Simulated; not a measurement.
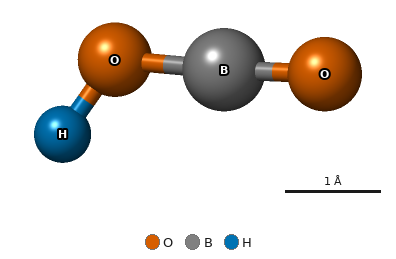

*The structure as given in the input (ball-and-stick view, seen at a tilt).*

BHO$_{2}$: geometry relaxation

The run: geometry relaxation of BHO$_{2}$, SMILES O=BO. Method and program: B2PLYP/cc-pVTZ, RKS.

The geometry comes from this level: PBE0-D4/def2-TZVP. Figures and captions count atoms from 1; the log counts them from 0 in places.

Log
```
The last accepted step is kept in runs//last_step.txt (removed where the run ends without a failure and the disk answers)
Functional definition: B2PLYP
  name "B2PLYP"
  parameter a = 0.53
  parameter c = 0.27
  exchange = (1 - a)*b88_x + a*exact_x
  correlation = (1 - c)*lyp_c + c*(mp2_os + mp2_ss)
736 factors; integrals over basis functions are off by at most 3.3e-4 eV
mean field evaluation 1: about -4776.9236 eV, gradient 5.9e1 eV
mean field evaluation 2: about -4776.9243 eV, gradient 5.9e1 eV
mean field evaluation 4: about -4782.4372 eV, gradient 1.0e1 eV
mean field evaluation 8: about -4782.6260 eV, gradient 1.2e-1 eV
mean field evaluation 16: about -4782.6260 eV, gradient 7.7e-6 eV
mean field -4782.62602360 eV, -175.7582645871 hartree, gradient 7.7e-6 eV, S^2 0.000000; 0 other end points of the search recorded, 0 dependent functions left out
3 core orbitals not correlated: weight in the atoms' cores, before any rotation towards them, 1.000 or more for the frozen orbitals, at most 0.000 for the correlated occupied ones
reference -4782.62613662 eV, -175.7582687404 hartree; 8, 8 occupied and 93, 93 virtual orbitals, 736 factors
second order -18.48750941 eV of doubles, -0.00000000 eV of singles
the calculation of the forces begins
relax step   1: F+E_penalty+E_count = -4787.61765114 eV  Δ(F+E_penalty+E_count) = +0.000e0 eV  max|allowed force component| = 5.243e-1 eV/Å  Δτ_max = 0.0000 Å  (36 SCF iters, accepted)
these checks for a lower state are left out or cut short: starts, cluster_reference, orbital_swaps, neighbouring_geometries, increment
736 factors; integrals over basis functions are off by at most 3.3e-4 eV
mean field -4782.61906419 eV, -175.7580088335 hartree, gradient 1.7e-6 eV, S^2 0.000000; 0 other end points of the search recorded, 0 dependent functions left out
3 core orbitals not correlated: weight in the atoms' cores, before any rotation towards them, 1.000 or more for the frozen orbitals, at most 0.000 for the correlated occupied ones
reference -4782.61917718 eV, -175.7580129855 hartree; 8, 8 occupied and 93, 93 virtual orbitals, 736 factors
second order -18.52288288 eV of doubles, -0.00000000 eV of singles
the calculation of the forces begins
relax step   2: F+E_penalty+E_count = -4787.62024257 eV  Δ(F+E_penalty+E_count) = -2.591e-3 eV  max|allowed force component| = 1.063e-1 eV/Å  Δτ_max = 0.0059 Å  (39 SCF iters, accepted)
these checks for a lower state are left out or cut short: starts, cluster_reference, orbital_swaps, neighbouring_geometries, increment
736 factors; integrals over basis functions are off by at most 3.3e-4 eV
mean field evaluation 32: about -4782.6167 eV, gradient 1.9e-6 eV
mean field -4782.61673572 eV, -175.7579232635 hartree, gradient 1.9e-6 eV, S^2 0.000000; 0 other end points of the search recorded, 0 dependent functions left out
3 core orbitals not correlated: weight in the atoms' cores, before any rotation towards them, 1.000 or more for the frozen orbitals, at most 0.000 for the correlated occupied ones
reference -4782.61684869 eV, -175.7579274151 hartree; 8, 8 occupied and 93, 93 virtual orbitals, 736 factors
second order -18.53217457 eV of doubles, -0.00000000 eV of singles
the calculation of the forces begins
relax step   3: F+E_penalty+E_count = -4787.62042285 eV  Δ(F+E_penalty+E_count) = -1.803e-4 eV  max|allowed force component| = 3.023e-2 eV/Å  Δτ_max = 0.0015 Å  (30 SCF iters, accepted)
these checks for a lower state are left out or cut short: starts, cluster_reference, orbital_swaps, neighbouring_geometries, increment
736 factors; integrals over basis functions are off by at most 3.3e-4 eV
mean field -4782.61626889 eV, -175.7579061078 hartree, gradient 2.4e-6 eV, S^2 0.000000; 0 other end points of the search recorded, 0 dependent functions left out
3 core orbitals not correlated: weight in the atoms' cores, before any rotation towards them, 1.000 or more for the frozen orbitals, at most 0.000 for the correlated occupied ones
reference -4782.61638185 eV, -175.7579102592 hartree; 8, 8 occupied and 93, 93 virtual orbitals, 736 factors
second order -18.53406142 eV of doubles, -0.00000000 eV of singles
the calculation of the forces begins
relax step   4: F+E_penalty+E_count = -4787.62046547 eV  Δ(F+E_penalty+E_count) = -4.262e-5 eV  max|allowed force component| = 2.267e-2 eV/Å  Δτ_max = 0.0008 Å  (30 SCF iters, accepted)
these checks for a lower state are left out or cut short: starts, cluster_reference, orbital_swaps, neighbouring_geometries, increment
736 factors; integrals over basis functions are off by at most 3.3e-4 eV
mean field -4782.61622434 eV, -175.7579044708 hartree, gradient 1.6e-6 eV, S^2 0.000000; 0 other end points of the search recorded, 0 dependent functions left out
3 core orbitals not correlated: weight in the atoms' cores, before any rotation towards them, 1.000 or more for the frozen orbitals, at most 0.000 for the correlated occupied ones
reference -4782.61633730 eV, -175.7579086219 hartree; 8, 8 occupied and 93, 93 virtual orbitals, 736 factors
second order -18.53435334 eV of doubles, -0.00000000 eV of singles
the calculation of the forces begins
relax step   5: F+E_penalty+E_count = -4787.62049974 eV  Δ(F+E_penalty+E_count) = -3.427e-5 eV  max|allowed force component| = 4.333e-4 eV/Å  Δτ_max = 0.0017 Å  (31 SCF iters, accepted)
736 factors; integrals over basis functions are off by at most 3.3e-4 eV
mean field evaluation 64: about -4782.6162 eV, gradient 8.5e-4 eV
```

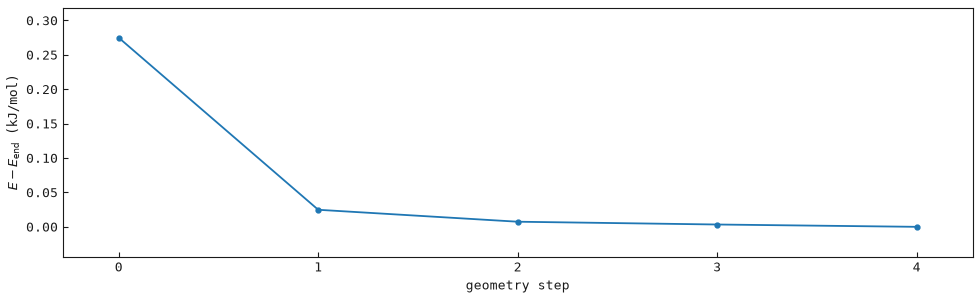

*Progress of the relaxation, step by step (the first geometry is step 0 here and step 1 in the log).*

The largest moves after the best rigid fit, 0.007 Å, are those of O1 and O3. By element the largest moves are O 0.007 Å, B 0.002 Å, H 0.001 Å. Among the contacts that change: O1–B2 1.210 → 1.217 Å, B2–O3 1.322 → 1.328 Å. Over 4 geometry steps the energy falls by 0.27 kJ/mol. Largest force component: 0.52 eV/Å at the start, 0.00043 eV/Å at the end. (Atoms are counted from 1 in the order of the input.)

```
mean field -4782.61622434 eV, -175.7579044708 hartree, gradient 1.6e-6 eV, S^2 0.000000; 1 other end points of the search recorded, 0 dependent functions left out
3 core orbitals not correlated: weight in the atoms' cores, before any rotation towards them, 1.000 or more for the frozen orbitals, at most 0.000 for the correlated occupied ones
reference -4782.61633730 eV, -175.7579086219 hartree; 8, 8 occupied and 93, 93 virtual orbitals, 736 factors
second order -18.53435334 eV of doubles, -0.00000000 eV of singles
the calculation of the forces begins
Total energy: -4787.62061270 eV, -175.9418123509 hartree
Atom 0 at    -1.560999     0.525456     0.430464 Å, force     0.000229    -0.000082    -0.000023 eV/Å
Atom 1 at    -0.424236     0.132300     0.246431 Å, force    -0.000379     0.000146    -0.000084 eV/Å
Atom 2 at     0.822541    -0.304193     0.109773 Å, force     0.000433    -0.000138    -0.000236 eV/Å
Atom 3 at     1.162694    -0.353563    -0.786668 Å, force    -0.000284     0.000074     0.000343 eV/Å
Dipole moment:     0.633535    -0.193878    -0.413526 e Å
```

Trajectory as extended XYZ (Å, eV, eV/Å), 5 frames, from step=1 to step=5
```
4
Properties=species:S:1:pos:R:3:forces:R:3 step=1 energy=-4787.61765
O    -1.5551    0.5235    0.4285   -0.5243   0.1801   0.0993
B    -0.4239    0.1320    0.2486    0.2320  -0.0760  -0.0891
O     0.8167   -0.3020    0.1086    0.3106  -0.1093  -0.0278
H     1.1623   -0.3535   -0.7857   -0.0183   0.0051   0.0176
4
Properties=species:S:1:pos:R:3:forces:R:3 step=2 energy=-4787.62024
O    -1.5604    0.5253    0.4302   -0.0752   0.0249   0.0254
B    -0.4242    0.1322    0.2482   -0.0162   0.0091  -0.0401
O     0.8200   -0.3031    0.1079    0.1063  -0.0400   0.0225
H     1.1646   -0.3543   -0.7864   -0.0149   0.0060  -0.0078
4
Properties=species:S:1:pos:R:3:forces:R:3 step=3 energy=-4787.62042
O    -1.5617    0.5257    0.4307    0.0116  -0.0048   0.0082
B    -0.4246    0.1323    0.2478   -0.0229   0.0105  -0.0282
O     0.8214   -0.3036    0.1082    0.0243  -0.0112   0.0302
H     1.1649   -0.3543   -0.7866   -0.0130   0.0055  -0.0102
4
Properties=species:S:1:pos:R:3:forces:R:3 step=4 energy=-4787.62046
O    -1.5616    0.5257    0.4307    0.0170  -0.0064   0.0037
B    -0.4246    0.1324    0.2473   -0.0102   0.0052  -0.0190
O     0.8220   -0.3039    0.1087    0.0023  -0.0027   0.0227
H     1.1643   -0.3541   -0.7867   -0.0091   0.0039  -0.0074
4
Properties=species:S:1:pos:R:3:forces:R:3 step=5 energy=-4787.62050
O    -1.5610    0.5255    0.4305    0.0002  -0.0001   0.0000
B    -0.4242    0.1323    0.2464   -0.0004   0.0001  -0.0001
O     0.8225   -0.3042    0.1098    0.0004  -0.0001  -0.0002
H     1.1627   -0.3536   -0.7867   -0.0003   0.0001   0.0003
```

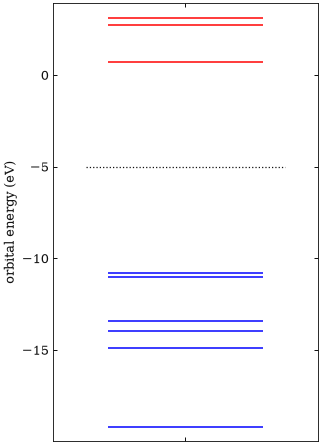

*Orbital energies near the frontier; the dotted line parts filled from empty levels, and levels within 0.02 eV of each other stand side by side.*

Highest filled −10.80 eV, lowest empty 0.73 eV, 11.53 eV apart.

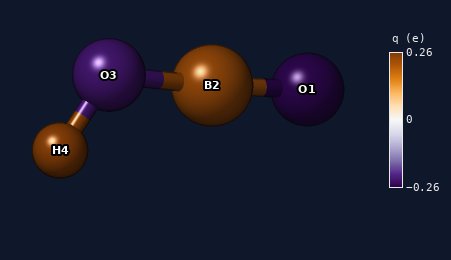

*Mulliken charges, as the colour of each atom (ball-and-stick view, seen at a tilt; atoms are numbered from 1 in the order of the input).*

By element: O −0.25 to −0.23, B +0.23 and H +0.25 e.

The run was set up as follows.

Input
```yaml
crystal:
  periodic: [false, false, false]
  atoms:
    - symbol: O
      position_ang: [-1.555100, 0.523500, 0.428500]
    - symbol: B
      position_ang: [-0.423900, 0.132000, 0.248600]
    - symbol: O
      position_ang: [0.816700, -0.302000, 0.108600]
    - symbol: H
      position_ang: [1.162300, -0.353500, -0.785700]
basis:
  gaussian: {orbitals: cc-pVTZ}
hamiltonian: {xc: {name: B2PLYP}}
relax: {f_tol: 0.002}
output: {orbitals: {seedname: orbitals}}
```

Command:
```bash
dft run input.yaml --threads 1 --pin off --max-ram 3480MiB --events-out events.jsonl --progress --plain --runs-dir runs
```

Summary

- outcome: converged
- total energy: −175.941812 hartree
- SCF energy: −175.757909 hartree
- basis functions: 104
- largest force: 0.001 eV/Å
- SCF solution under orbital rotations: stable
- HOMO: −10.80 eV
- LUMO: 0.73 eV
- dipole moment: 3.75 D
- hardware: 1 thread of Intel Xeon (Granite Rapids), 64 GiB of memory available, shared host
- wall time: 24 s
- peak memory: 0.24 GiB
